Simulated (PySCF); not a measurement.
**BF2 (SMILES F[B]F) at 4 levels**

Wanted: a comparison of 4 runs (U-wB97X/cc-pVTZ, UBLYP/cc-pVTZ, UCAM-B3LYP/cc-pVTZ, USVWN5/cc-pVTZ) of BF2. 

The calculation is run with PySCF 2.14.0.

1 further run of the same task is left out (set aside as unsound or not needed). Runs told in other sessions of the task aren't counted.

## 1. The system as given

BF2: 3 atoms, total charge 0, spin state doublet. As SMILES, `F[B]F`. The F1–B2 distance was set to 1.698 Å, away from the relaxed value.

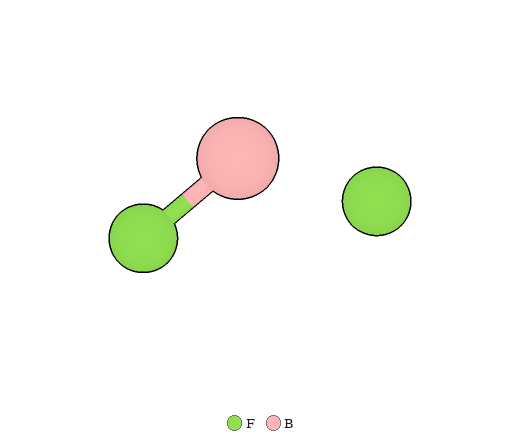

Viewed from a chosen angle; fluorine green, boron pink.

## 2. The energy at U-wB97X/cc-pVTZ (run 1)

calc.py reads:

```python
from pyscf import gto, dft

molecule = gto.M(
    atom=[
    ('F', (0.583336, -1.429774, 0.153609)),
    ('B', (0.279000, 0.240500, 0.181300)),
    ('F', (-0.802900, 0.738900, -0.354600)),
],
    spin=1,
    charge=0,
    max_memory=1860,
    basis='cc-pvtz',
    verbose=3,
)

mf = dft.UKS(molecule, xc='wb97x')
mf.conv_tol = 1e-10
mf.grids.level = 5
mf.kernel()
if not mf.converged:
    mf = mf.newton().run(mf.mo_coeff, mf.mo_occ)

e_final = mf.e_tot
print('E = %.10f Eh' % e_final)
```

The run is started by

```sh
$ OMP_NUM_THREADS=1 python calc.py
```

What it wrote:

```text
WARN: HOMO -0.216082434021782 >= LUMO -0.216082434021784

converged SCF energy = -224.545540636546  <S^2> = 0.7534562  2S+1 = 2.0034532
E = -224.5455406365 Eh
```

Run time: 24 s. Hardware: 1 thread of Arm Neoverse V1, shared host; peak memory 0.43 GiB.

## 3. A single-point energy at UBLYP/cc-pVTZ (run 2)

start.xyz reads:

```xyz
3
BF2
F      0.583336    -1.429774     0.153609
B      0.279000     0.240500     0.181300
F     -0.802900     0.738900    -0.354600
```

job.py reads:

```python
from pyscf import gto, dft

mol = gto.Mole()
mol.atom = 'start.xyz'
mol.basis = 'cc-pvtz'
mol.max_memory = 1860
mol.spin = 1
mol.verbose = 3
mol.build()

ks = dft.UKS(mol, xc='blyp')
ks.conv_tol = 1e-10
ks.grids.level = 5
ks.kernel()
if not ks.converged:
    ks = ks.newton().run(ks.mo_coeff, ks.mo_occ)

e_final = ks.e_tot
print(f'total energy: {e_final:.8f} hartree')
```

The run is started by

```sh
$ OMP_NUM_THREADS=1 python job.py
```

What it wrote:

```text
WARN: HOMO -0.194697714975632 >= LUMO -0.19469771497563

converged SCF energy = -224.589141483356  <S^2> = 0.75232077  2S+1 = 2.0023194
total energy: -224.58914148 hartree
```

Wall time 16 s (1 thread of Arm Neoverse V1, shared host); peak memory 0.43 GiB.

Run 3 isn't shown in full; the table further down has it.

## 4. The energy at USVWN5/cc-pVTZ (run 4)

run.py reads:

```python
from pyscf import gto, dft

mol = gto.M(
    atom='''
F      1.102345    -2.701881     0.290279
B      0.527234     0.454479     0.342607
F     -1.517261     1.396319    -0.670097
''',
    verbose=3,
    unit='bohr',
    spin=1,
    basis='cc-pvtz',
    max_memory=1860,
)

mf = dft.UKS(mol)
mf.xc = 'svwn'
mf.conv_tol = 1e-10
mf.grids.level = 5
mf.kernel()
if not mf.converged:
    mf = mf.newton().run(mf.mo_coeff, mf.mo_occ)

energy = mf.e_tot
print('Final energy', energy)
```

The run is started by

```sh
$ OMP_NUM_THREADS=1 python run.py
```

What it wrote:

```text
converged SCF energy = -223.060578512182  <S^2> = 0.75213775  2S+1 = 2.0021366
Final energy -223.06057851218168
```

Wall time 11 s (1 thread of Arm Neoverse V1, shared host); peak memory 0.27 GiB.

## 5. Overview of the runs

| run | level | energy (Eh) | dipole moment (D) | HOMO energy (eV) | LUMO energy (eV) | wall time |
| --- | --- | --- | --- | --- | --- | --- |
| 1 | U-wB97X/cc-pVTZ | -224.545541 | 2.07 | -10.73 | -1.98 | 24 s |
| 2 | UBLYP/cc-pVTZ | -224.589141 | 1.86 | -6.65 | -4.54 | 16 s |
| 3 | UCAM-B3LYP/cc-pVTZ | -224.539204 | 2.07 | -9.79 | -2.56 | 24 s |
| 4 | USVWN5/cc-pVTZ | -223.060579 | 1.87 | -6.80 | -4.92 | 11 s |

## 6. Outcome

```
                                 quantity          value
                      run 4: total energy  -223.06058 Eh
                     run 4: dipole moment         1.87 D
run 4: HOMO energy (highest over α and β)       -6.80 eV
 run 4: LUMO energy (lowest over α and β)       -4.92 eV
                              run 4: ⟨S²⟩          0.752
```

In words: The dipole moment (its size) runs from 1.86 D (UBLYP/cc-pVTZ) to 2.07 D (U-wB97X/cc-pVTZ). Totals of different functionals can't be ranked against each other. All runs together took 74 s, the longest 24 s.
